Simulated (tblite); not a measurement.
Geometry relaxation of P2F4 (part 1 of 2)

- system: P2F4 (diphosphorus tetrafluoride), SMILES FP(F)P(F)F
- method: GFN2-xTB geometry optimisation, gas phase (tblite 0.8.0)

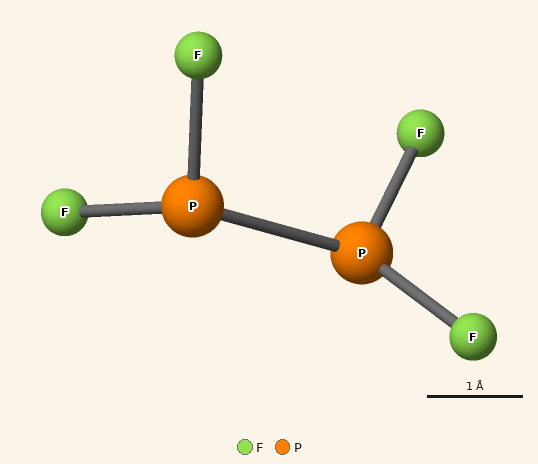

**Figure 1.** The input geometry (ball-and-stick view, seen at a tilt). Bond lengths as drawn: F–P 1.70 to 1.73 Å and P–P 2.17 Å.

Input file
```
{"job": {"kind": "relax", "xc": "GFN2-xTB", "basis": "xTB"}, "charge": 0, "multiplicity": 1}
F     -1.936400     0.513300    -1.249400
P     -0.990700    -0.551200    -0.302200
F     -1.698800    -0.639300     1.274700
P      1.048600     0.198800    -0.273400
F      1.332500     1.490100     0.794200
F      2.247900    -1.009700    -0.265400
```

The first line tells a small driver script what to run in tblite; the rest is the geometry in Å.

Hardware: 1 CPU thread, shared host.

Run as:
```bash
OMP_NUM_THREADS=1 python <driver script> task.json out
```

Output
```
step      E/eV     max force
  0    -654.23900    4.133
  1    -654.78482    3.408
  2    -655.90159    1.774
  3    -656.14297    1.501
  4    -656.26388    1.205
  5    -656.36397    1.150
  6    -656.43033    1.092
  7    -656.48936    0.505
  8    -656.50125    0.424
  9    -656.51712    0.472
 10    -656.53891    0.608
 11    -656.58525    0.936
 12    -656.62380    0.970
 13    -656.64721    0.528
 14    -656.65946    0.338
 15    -656.66514    0.410
 16    -656.69226    0.540
 17    -656.70613    0.373
 18    -656.71193    0.168
 19    -656.71282    0.066
 20    -656.71311    0.065
 21    -656.71352    0.085
 22    -656.71438    0.132
 23    -656.71590    0.154
 24    -656.71773    0.149
 25    -656.71932    0.137
 26    -656.72099    0.148
 27    -656.72381    0.224
 28    -656.72847    0.346
 29    -656.73562    0.439
 30    -656.74655    0.416
 31    -656.75916    0.361
 32    -656.77230    0.288
 33    -656.74411    1.284
 34    -656.78788    0.309
 35    -656.79834    0.274
 36    -656.81368    0.684
 37    -656.82882    0.230
 38    -656.84173    0.244
 39    -656.84186    0.633
 40    -656.86184    0.208
 41    -656.86819    0.170
 42    -656.87259    0.386
 43    -656.87904    0.119
 44    -656.88107    0.103
 45    -656.88300    0.088
 46    -656.88330    0.091
 47    -656.88376    0.054
 48    -656.88445    0.063
 49    -656.88498    0.077
 50    -656.88531    0.075
 51    -656.88554    0.053
 52    -656.88570    0.033
 53    -656.88583    0.041
 54    -656.88598    0.038
 55    -656.88611    0.032
 56    -656.88619    0.015
 57    -656.88621    0.009
```

Trajectory as extended XYZ (Å, eV, eV/Å), 58 frames, from step=0 to step=57
```
6
Properties=species:S:1:pos:R:3:forces:R:3 step=0 energy=-654.23900
F    -1.9364    0.5133   -1.2494    1.3140  -0.1290   1.8030
P    -0.9907   -0.5512   -0.3022   -2.0760  -2.5200   0.4980
F    -1.6988   -0.6393    1.2747    0.2160   0.8270  -1.3940
P     1.0486    0.1988   -0.2734    1.5580   2.6960  -2.7170
F     1.3325    1.4901    0.7942    0.1870  -1.3930   0.3280
F     2.2479   -1.0097   -0.2654   -1.1990   0.5190   1.4820
6
Properties=species:S:1:pos:R:3:forces:R:3 step=1 energy=-654.78482
F    -1.9176    0.5115   -1.2237    1.1400  -0.1770   1.6700
P    -1.0203   -0.5872   -0.2951   -1.3050  -2.1090   0.1480
F    -1.6958   -0.6275    1.2548    0.1350   0.8600  -1.0530
P     1.0709    0.2373   -0.3122    1.0650   2.0850  -2.4770
F     1.3352    1.4702    0.7989    0.1710  -1.3140   0.3770
F     2.2308   -1.0023   -0.2442   -1.2060   0.6560   1.3350
6
Properties=species:S:1:pos:R:3:forces:R:3 step=2 energy=-655.90159
F    -1.8510    0.5014   -1.1266    0.4170  -0.2540   1.0500
P    -1.0991   -0.7109   -0.2850    0.9390  -0.6810  -1.2640
F    -1.6876   -0.5780    1.1924   -0.2460   0.8750   0.3570
P     1.1346    0.3605   -0.4564    0.0330  -0.0660  -0.5510
F     1.3451    1.3940    0.8205    0.0240  -1.1160  -0.0820
F     2.1611   -0.9650   -0.1665   -1.1660   1.2430   0.4910
6
Properties=species:S:1:pos:R:3:forces:R:3 step=3 energy=-656.14297
F    -1.8166    0.4929   -1.0684    0.0950  -0.2490   0.5830
P    -1.1146   -0.7734   -0.3042    1.2470   0.1660  -0.7940
F    -1.6889   -0.5422    1.1740   -0.0180   0.5850   0.1220
P     1.1620    0.4091   -0.5233   -0.3670  -0.7740   0.3720
F     1.3495    1.3427    0.8268   -0.0700  -0.9340  -0.3820
F     2.1118   -0.9271   -0.1265   -0.8870   1.2070   0.0990
6
Properties=species:S:1:pos:R:3:forces:R:3 step=4 energy=-656.26388
F    -1.7994    0.4849   -1.0325   -0.0350  -0.1570   0.2400
P    -1.1025   -0.7984   -0.3236    1.0770   0.5320  -0.0920
F    -1.6887   -0.5167    1.1654    0.2570   0.2850  -0.2950
P     1.1690    0.4186   -0.5459   -0.7250  -0.6980   0.3640
F     1.3501    1.3033    0.8221   -0.1000  -0.6950  -0.2890
F     2.0748   -0.8897   -0.1070   -0.4730   0.7320   0.0720
6
Properties=species:S:1:pos:R:3:forces:R:3 step=5 energy=-656.36397
F    -1.7882    0.4758   -1.0017   -0.0980   0.0070  -0.0950
P    -1.0691   -0.8036   -0.3394    0.7660   0.5840   0.4430
F    -1.6825   -0.4921    1.1524    0.4770   0.0390  -0.4940
P     1.1569    0.4095   -0.5534   -1.1360  -0.1360  -0.1210
F     1.3480    1.2591    0.8119   -0.1320  -0.3360   0.0430
F     2.0379   -0.8466   -0.0914    0.1240  -0.1570   0.2230
6
Properties=species:S:1:pos:R:3:forces:R:3 step=6 energy=-656.43033
F    -1.7871    0.4715   -0.9913   -0.0420   0.0690  -0.2170
P    -1.0330   -0.7906   -0.3420    0.4210   0.3760   0.5370
F    -1.6714   -0.4802    1.1408    0.5410  -0.0110  -0.4200
P     1.1270    0.3965   -0.5527   -1.0120   0.2010  -0.3570
F     1.3440    1.2329    0.8062   -0.1850  -0.1150   0.2300
F     2.0236   -0.8282   -0.0827    0.2770  -0.5190   0.2270
6
Properties=species:S:1:pos:R:3:forces:R:3 step=7 energy=-656.48936
F    -1.7891    0.4687   -0.9887    0.1180   0.0480  -0.2450
P    -0.9820   -0.7645   -0.3355   -0.1420  -0.0740   0.3200
F    -1.6484   -0.4688    1.1237    0.4950   0.0420  -0.0920
P     1.0718    0.3815   -0.5530   -0.1720   0.3340  -0.2280
F     1.3348    1.2055    0.8041   -0.2880   0.0580   0.2570
F     2.0159   -0.8203   -0.0723   -0.0110  -0.4090  -0.0110
6
Properties=species:S:1:pos:R:3:forces:R:3 step=8 energy=-656.50125
F    -1.7877    0.4693   -0.9927    0.1240   0.0080  -0.1980
P    -0.9816   -0.7638   -0.3298   -0.0690  -0.0980   0.0800
F    -1.6398   -0.4680    1.1214    0.4010   0.1070   0.0880
P     1.0663    0.3855   -0.5561    0.0230   0.1630  -0.0250
F     1.3301    1.2055    0.8079   -0.3040   0.0110   0.1610
F     2.0158   -0.8265   -0.0722   -0.1740  -0.1910  -0.1060
6
Properties=species:S:1:pos:R:3:forces:R:3 step=9 energy=-656.51712
F    -1.7823    0.4697   -1.0008    0.1210  -0.0700  -0.1210
P    -0.9802   -0.7653   -0.3225    0.0510  -0.0800  -0.2720
F    -1.6189   -0.4627    1.1203    0.2620   0.1990   0.3390
P     1.0592    0.3933   -0.5604    0.2020  -0.0620   0.1980
F     1.3164    1.2028    0.8157   -0.3130  -0.0400   0.0610
F     2.0089   -0.8358   -0.0739   -0.3230   0.0530  -0.2050
6
Properties=species:S:1:pos:R:3:forces:R:3 step=10 energy=-656.53891
F    -1.7720    0.4683   -1.0132    0.1030  -0.1560  -0.0350
P    -0.9732   -0.7675   -0.3172    0.1170  -0.0440  -0.5600
F    -1.5824   -0.4498    1.1236    0.1430   0.2810   0.5200
P     1.0485    0.4028   -0.5640    0.3480  -0.2540   0.3620
F     1.2903    1.1952    0.8280   -0.3080  -0.0820  -0.0130
F     1.9919   -0.8470   -0.0788   -0.4020   0.2530  -0.2750
6
Properties=species:S:1:pos:R:3:forces:R:3 step=11 energy=-656.58525
F    -1.7447    0.4612   -1.0429    0.0070  -0.2740   0.1070
P    -0.9519   -0.7724   -0.3136    0.0990   0.0650  -0.7860
F    -1.4885   -0.4116    1.1388    0.0200   0.3630   0.5750
P     1.0247    0.4217   -0.5686    0.5350  -0.5140   0.5710
F     1.2205    1.1727    0.8584   -0.2750  -0.1540  -0.1350
F     1.9430   -0.8697   -0.0936   -0.3870   0.5140  -0.3320
6
Properties=species:S:1:pos:R:3:forces:R:3 step=12 energy=-656.62380
F    -1.7172    0.4500   -1.0723   -0.1450  -0.2840   0.1810
P    -0.9292   -0.7750   -0.3180   -0.0510   0.1770  -0.5580
F    -1.3892   -0.3673    1.1594    0.0020   0.3120   0.2670
P     1.0051    0.4348   -0.5666    0.5710  -0.5470   0.5620
F     1.1442    1.1469    0.8886   -0.2040  -0.2050  -0.1890
F     1.8895   -0.8875   -0.1127   -0.1720   0.5470  -0.2630
6
Properties=species:S:1:pos:R:3:forces:R:3 step=13 energy=-656.64721
F    -1.7099    0.4418   -1.0823   -0.2400  -0.1730   0.1460
P    -0.9233   -0.7725   -0.3257   -0.0940   0.1410  -0.2310
F    -1.3500   -0.3465    1.1701    0.0190   0.2330  -0.0060
P     1.0058    0.4324   -0.5577    0.3630  -0.3040   0.2340
F     1.1114    1.1355    0.8982   -0.1360  -0.1940  -0.0500
F     1.8691   -0.8887   -0.1242    0.0880   0.2960  -0.0930
6
Properties=species:S:1:pos:R:3:forces:R:3 step=14 energy=-656.65946
F    -1.7154    0.4359   -1.0784   -0.2930  -0.0210   0.0480
P    -0.9262   -0.7690   -0.3336   -0.0420   0.0310   0.0280
F    -1.3462   -0.3378    1.1713    0.0580   0.1740  -0.1480
P     1.0167    0.4242   -0.5509    0.0540   0.0330  -0.1290
F     1.1048    1.1290    0.8977   -0.0990  -0.1480   0.1280
F     1.8693   -0.8803   -0.1276    0.3230  -0.0700   0.0730
6
Properties=species:S:1:pos:R:3:forces:R:3 step=15 energy=-656.66514
F    -1.7206    0.4328   -1.0758   -0.2960   0.0190   0.0080
P    -0.9256   -0.7678   -0.3368   -0.0440   0.0050   0.1050
F    -1.3406   -0.3295    1.1695    0.0710   0.1440  -0.1790
P     1.0200    0.4222   -0.5512   -0.0050   0.1220  -0.1640
F     1.0985    1.1217    0.9001   -0.0930  -0.1330   0.1340
F     1.8714   -0.8774   -0.1274    0.3660  -0.1570   0.0960
6
Properties=species:S:1:pos:R:3:forces:R:3 step=16 energy=-656.69226
F    -1.7583    0.4164   -1.0659   -0.2180   0.1220  -0.1290
P    -0.9227   -0.7603   -0.3515   -0.0610  -0.0460   0.3790
F    -1.3014   -0.2772    1.1573    0.1060  -0.0090  -0.2810
P     1.0380    0.4154   -0.5540   -0.1720   0.3770  -0.1470
F     1.0551    1.0771    0.9191   -0.0450  -0.0920   0.0550
F     1.8926   -0.8693   -0.1264    0.3900  -0.3530   0.1230
6
Properties=species:S:1:pos:R:3:forces:R:3 step=17 energy=-656.70613
F    -1.7889    0.4074   -1.0631   -0.0830   0.0830  -0.1350
P    -0.9217   -0.7540   -0.3562   -0.0950  -0.0410   0.3580
F    -1.2754   -0.2438    1.1465    0.0800  -0.0570  -0.2280
P     1.0483    0.4142   -0.5549   -0.1270   0.3200  -0.0460
F     1.0258    1.0481    0.9320    0.0040  -0.0720  -0.0110
F     1.9151   -0.8700   -0.1258    0.2200  -0.2330   0.0620
6
Properties=species:S:1:pos:R:3:forces:R:3 step=18 energy=-656.71193
F    -1.8050    0.4050   -1.0644    0.0160   0.0100  -0.0850
P    -0.9248   -0.7516   -0.3534   -0.0630  -0.0210   0.1540
F    -1.2664   -0.2316    1.1394    0.0300  -0.0140  -0.0700
P     1.0535    0.4175   -0.5545   -0.0490   0.1030   0.0150
F     1.0151    1.0365    0.9368    0.0290  -0.0510  -0.0040
F     1.9307   -0.8738   -0.1255    0.0370  -0.0270  -0.0110
6
Properties=species:S:1:pos:R:3:forces:R:3 step=19 energy=-656.71282
F    -1.8043    0.4044   -1.0681    0.0260  -0.0190  -0.0490
P    -0.9252   -0.7520   -0.3504   -0.0390  -0.0060   0.0530
F    -1.2595   -0.2287    1.1390   -0.0070   0.0150  -0.0080
P     1.0521    0.4206   -0.5540   -0.0210   0.0100   0.0350
F     1.0104    1.0338    0.9390    0.0380  -0.0430   0.0010
F     1.9296   -0.8760   -0.1270    0.0020   0.0430  -0.0320
6
Properties=species:S:1:pos:R:3:forces:R:3 step=20 energy=-656.71311
F    -1.8026    0.4046   -1.0700    0.0240  -0.0260  -0.0340
P    -0.9260   -0.7525   -0.3483   -0.0220  -0.0130  -0.0060
F    -1.2599   -0.2297    1.1391   -0.0220   0.0390   0.0340
P     1.0507    0.4216   -0.5533   -0.0130  -0.0210   0.0120
F     1.0120    1.0338    0.9388    0.0340  -0.0330   0.0300
F     1.9290   -0.8759   -0.1278   -0.0010   0.0540  -0.0360
6
Properties=species:S:1:pos:R:3:forces:R:3 step=21 energy=-656.71352
F    -1.8003    0.4036   -1.0733    0.0140  -0.0310  -0.0190
P    -0.9271   -0.7535   -0.3462    0.0030  -0.0060  -0.0420
F    -1.2574   -0.2276    1.1398   -0.0410   0.0510   0.0540
P     1.0489    0.4230   -0.5526   -0.0210  -0.0420   0.0040
F     1.0116    1.0313    0.9404    0.0330  -0.0220   0.0420
F     1.9276   -0.8749   -0.1298    0.0110   0.0500  -0.0390
6
Properties=species:S:1:pos:R:3:forces:R:3 step=22 energy=-656.71438
F    -1.7976    0.4010   -1.0794    0.0070  -0.0370   0.0030
P    -0.9299   -0.7547   -0.3420    0.0330  -0.0150  -0.0920
F    -1.2573   -0.2232    1.1408   -0.0680   0.0750   0.0850
P     1.0449    0.4241   -0.5506   -0.0260  -0.0460  -0.0330
F     1.0146    1.0257    0.9435    0.0240   0.0020   0.0780
F     1.9285   -0.8708   -0.1339    0.0290   0.0220  -0.0420
6
Properties=species:S:1:pos:R:3:forces:R:3 step=23 energy=-656.71590
F    -1.7951    0.3947   -1.0904    0.0000  -0.0430   0.0330
P    -0.9359   -0.7572   -0.3357    0.0790  -0.0090  -0.1080
F    -1.2587   -0.2119    1.1430   -0.0970   0.0880   0.0810
P     1.0386    0.4254   -0.5472   -0.0390  -0.0370  -0.0480
F     1.0204    1.0134    0.9512    0.0070   0.0290   0.0960
F     1.9339   -0.8624   -0.1424    0.0490  -0.0290  -0.0540
6
Properties=species:S:1:pos:R:3:forces:R:3 step=24 energy=-656.71773
F    -1.7945    0.3854   -1.1043    0.0120  -0.0500   0.0640
P    -0.9432   -0.7594   -0.3281    0.1000  -0.0100  -0.0770
F    -1.2651   -0.1955    1.1457   -0.1140   0.0870   0.0390
P     1.0299    0.4254   -0.5423   -0.0190   0.0010  -0.0400
F     1.0303    0.9969    0.9623   -0.0190   0.0480   0.0920
F     1.9458   -0.8508   -0.1549    0.0400  -0.0770  -0.0780
6
Properties=species:S:1:pos:R:3:forces:R:3 step=25 energy=-656.71932
F    -1.7952    0.3759   -1.1154    0.0260  -0.0510   0.0770
P    -0.9494   -0.7612   -0.3220    0.1050   0.0000   0.0050
F    -1.2750   -0.1793    1.1479   -0.1080   0.0640  -0.0380
P     1.0231    0.4251   -0.5377    0.0140   0.0330   0.0080
F     1.0401    0.9826    0.9735   -0.0410   0.0440   0.0500
F     1.9595   -0.8411   -0.1679    0.0040  -0.0910  -0.1020
6
Properties=species:S:1:pos:R:3:forces:R:3 step=26 energy=-656.72099
F    -1.7959    0.3663   -1.1235    0.0400  -0.0480   0.0720
P    -0.9526   -0.7623   -0.3164    0.0850   0.0040   0.0950
F    -1.2864   -0.1638    1.1488   -0.0880   0.0330  -0.1080
P     1.0175    0.4249   -0.5330    0.0630   0.0670   0.0550
F     1.0483    0.9709    0.9842   -0.0540   0.0240   0.0010
F     1.9723   -0.8340   -0.1816   -0.0460  -0.0790  -0.1160
6
Properties=species:S:1:pos:R:3:forces:R:3 step=27 energy=-656.72381
F    -1.7949    0.3509   -1.1335    0.0510  -0.0450   0.0480
P    -0.9548   -0.7644   -0.3070    0.0520   0.0270   0.2160
F    -1.3051   -0.1396    1.1485   -0.0500  -0.0200  -0.1930
P     1.0107    0.4263   -0.5256    0.1250   0.0940   0.1240
F     1.0584    0.9547    1.0008   -0.0600  -0.0160  -0.0730
F     1.9887   -0.8258   -0.2048   -0.1170  -0.0410  -0.1220
6
Properties=species:S:1:pos:R:3:forces:R:3 step=28 energy=-656.72847
F    -1.7893    0.3261   -1.1471    0.0590  -0.0530   0.0060
P    -0.9538   -0.7677   -0.2898   -0.0110   0.0750   0.3380
F    -1.3331   -0.1021    1.1459    0.0080  -0.0900  -0.2720
P     1.0012    0.4309   -0.5131    0.2070   0.1090   0.1960
F     1.0704    0.9307    1.0261   -0.0510  -0.0750  -0.1600
F     2.0076   -0.8159   -0.2435   -0.2110   0.0340  -0.1080
6
Properties=species:S:1:pos:R:3:forces:R:3 step=29 energy=-656.73562
F    -1.7766    0.2943   -1.1613    0.0460  -0.0740  -0.0550
P    -0.9477   -0.7717   -0.2652   -0.0820   0.1500   0.4040
F    -1.3662   -0.0569    1.1396    0.0750  -0.1590  -0.3000
P     0.9918    0.4401   -0.4970    0.2600   0.0930   0.2340
F     1.0810    0.9027    1.0561   -0.0140  -0.1330  -0.2220
F     2.0209   -0.8064   -0.2938   -0.2850   0.1230  -0.0610
6
Properties=species:S:1:pos:R:3:forces:R:3 step=30 energy=-656.74655
F    -1.7548    0.2578   -1.1753    0.0020  -0.1100  -0.1220
P    -0.9355   -0.7747   -0.2326   -0.1320   0.2120   0.3330
F    -1.3981   -0.0101    1.1288    0.1130  -0.1770  -0.2150
P     0.9833    0.4546   -0.4782    0.2400   0.0550   0.1880
F     1.0878    0.8725    1.0865    0.0580  -0.1640  -0.1990
F     2.0205   -0.7982   -0.3508   -0.2810   0.1830   0.0160
```

Timing: the GFN2-xTB geometry optimisation behind this (6 atoms in its input) took 0.22 s of wall time on one thread of Arm Neoverse V1, with a peak memory of 0.18 GiB. The machine was shared, so the time is rough.
